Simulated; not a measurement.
CH3FGaS (SMILES C=[S+][GaH][F]) (charge +1)

```yaml
atoms:
  - { symbol: C, position_ang: [-0.0390, 0.2924, -0.8609] }
  - { symbol: F, position_ang: [2.6690, 0.0395, 0.3499] }
  - { symbol: Ga, position_ang: [1.6545, -0.5170, 1.6446] }
  - { symbol: S, position_ang: [-0.5136, -0.2851, 0.5952] }
  - { symbol: H, position_ang: [-0.8006, 0.5152, -1.6086] }
  - { symbol: H, position_ang: [1.0098, 0.4603, -1.1049] }
  - { symbol: H, position_ang: [1.8374, -1.0392, 3.0831] }
```

Geometry: B3LYP/6-31G*.

Method: isolated molecule in a Gaussian basis; Kohn-Sham density functional theory, functional PBE0.

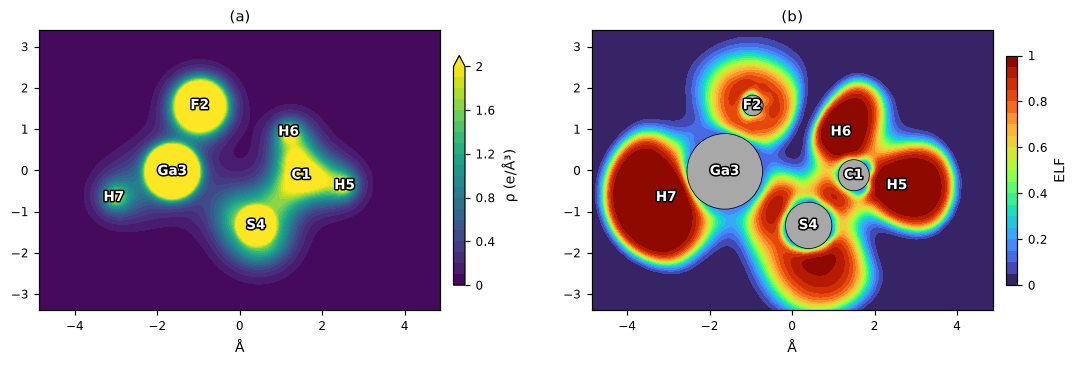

Figure 1. (a) total electron density; (b) ELF on the molecular plane. Grey discs cover the atomic cores in the ELF map.

Q: Read the bonding off the picture.

A:
- The plane passes through C, F, Ga, S and H nuclei.
- C–S (1.64 Å): ρ at the midpoint is about 1.7 e/Å³; the ELF peaks at about 0.90 between the atoms: a covalent bond.
- Ga–F (1.74 Å): ρ is about 0.94 e/Å³ halfway; the ELF peaks at about 0.80 in the valence shell of F, 0.5 Å from its nucleus, and is about 0.15 at the midpoint.
- Ga–S (2.42 Å): ρ at the midpoint is about 0.53 e/Å³, with its minimum of 0.47 e/Å³ about 1.0 Å from Ga; the ELF peaks at about 0.95 in the valence shell of S, 0.9 Å from its nucleus, and is about 0.80 at the midpoint.
- C–H (1.09 Å): ρ is about 2.2 e/Å³ halfway; the ELF climbs to about 1 towards the hydrogen, as it does in any bond to H; a covalent bond by its length.
- Ga–H (1.54 Å): ρ at the midpoint is about 1.1 e/Å³; the ELF climbs to about 1 towards the hydrogen.
- The ELF also peaks beside S4 and F2, away from the bonds: lone-pair regions.

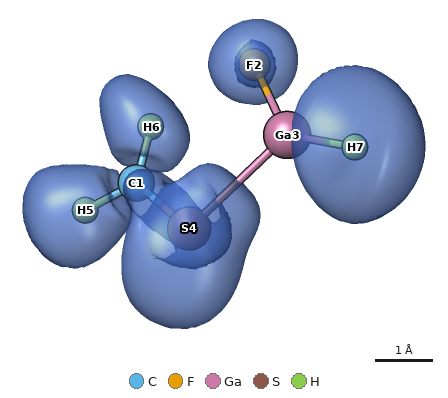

Figure 2. Isosurface of the electron localisation function at 0.75 (blue), seen at a tilt. Core shells and regions of very low density are left out.

Q: Describe the localisation domains.

A: The ELF exceeds this value in three regions around hydrogen nuclei, one region on S in which the atom's valence shell and bonds are merged and one region wrapped around F (its valence shell).

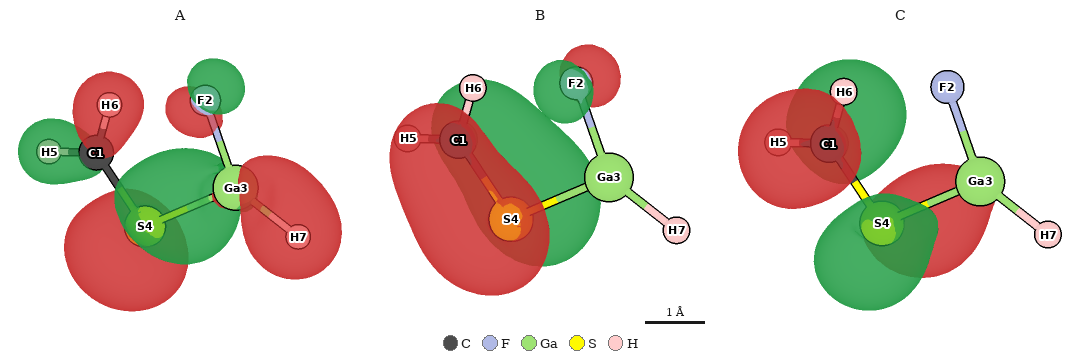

Figure 3. Three frontier orbitals at ±0.1 Å⁻³ᐟ² (green and red are the two phases), in no order.

Q: Which picture is the HOMO−1, the HOMO and the LUMO?

A: B is the HOMO−1 (−15.56 eV). It lies mainly on S4 (about 60 %) and C1 (about 30 %); it changes sign across the molecular plane (π type); π-bonding across C1–S4. A is the HOMO (−14.28 eV). It lies mainly on S4 (about 55 %), Ga3 (about 15 %), H7 (about 10 %) and C1 (about 5 %); it is symmetric in the molecular plane (an in-plane orbital: σ, lone-pair or in-plane π type). C is the LUMO (−9.01 eV). Its weight (Hirshfeld) is mainly on C1 (about 45 %), S4 (about 35 %) and Ga3 (about 10 %); it changes sign across the molecular plane (π type); π-antibonding (a node) across C1–S4.

Q: What is the HOMO–LUMO gap?

A: 5.27 eV between the orbital energies.

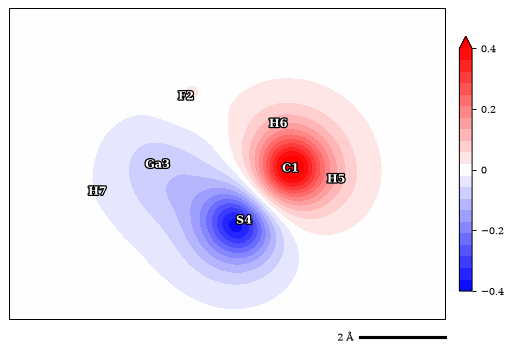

Figure 4. The LUMO on a plane 0.8 Å above the molecular plane (values in Å⁻³ᐟ²; the overall sign is arbitrary).

Q: What is the character of this orbital?

A: Its weight (Hirshfeld) is mainly on C1 (about 45 %), S4 (about 35 %) and Ga3 (about 10 %); it changes sign across the molecular plane (π type); π-antibonding (a node) across C1–S4. Its energy is −9.01 eV.

Timing: the run behind this (7 atoms in its input) took 3.9 s (wall time) on 2 threads of Intel Xeon 6975P-C (Granite Rapids). Launch command: `dft run input.yaml --threads 2 --pin off --max-ram 4350MiB --events-out events.jsonl --progress --plain --runs-dir runs`. The host was shared, so the time is rough. The program was a development build.
